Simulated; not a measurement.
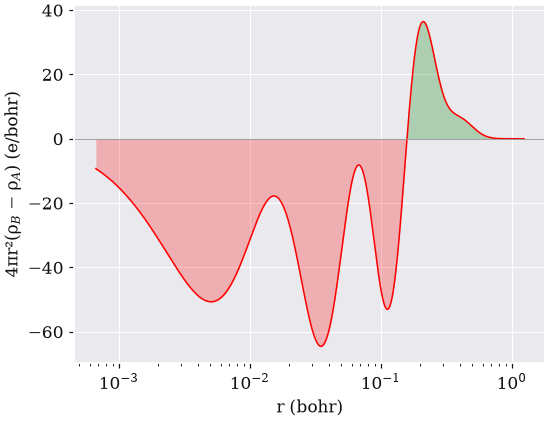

Two nuclei with the same 30 electrons, [Ar] 3d10 4s2, were computed: Np⁶³⁺; Re⁴⁵⁺. Computed with the in-house radial solver: scalar-relativistic Kohn-Sham, LDA (Slater exchange, Perdew-Wang correlation), spin-polarised, spherical densities, finite nucleus.

The plot shows the radial density of run B less that of run A; on the logarithmic r axis, areas aren't charges.

Which run is A and which is B? Where does the charge move?

Answer. A is Np⁶³⁺; B is Re⁴⁵⁺. B holds 5.4 electrons more than A where the difference is positive (most at r = 0.21 bohr) and 5.4 electrons fewer where it is negative (most at r = 0.035 bohr), with no net change. The larger nuclear charge draws every shell in.

Timing: two timed runs behind this took 0.12 s of wall time each, on one thread (processor not recorded).
